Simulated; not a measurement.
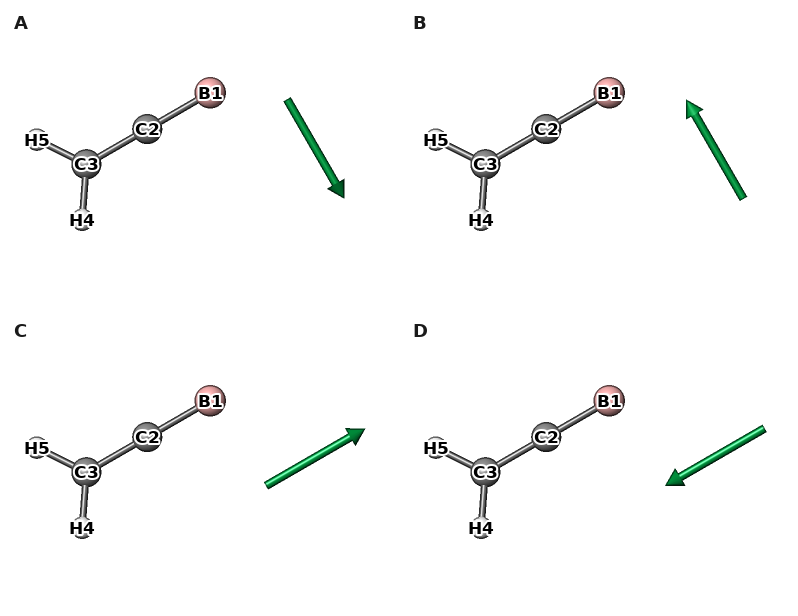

The same molecule four times, each with an arrow. State: neutral, doublet. The geometry was computed by an optimisation with PBE0-D4/def2-TZVP. No frequency run is at hand to confirm it as a minimum. Method: UKS PBE0-D4/def2-TZVP.

Which arrow points along the dipole moment, from the negative to the positive end?

D. The dipole moment is 1.07 D; it points from the side of B1 to the side of H4, H5 (the outermost atoms at the two ends).

The PBE0-D4/def2-TZVP run behind this (5 atoms in its input) took 13 s on 2 threads of Intel Xeon Platinum 8488C. The host was shared with other jobs. The program was a development build.
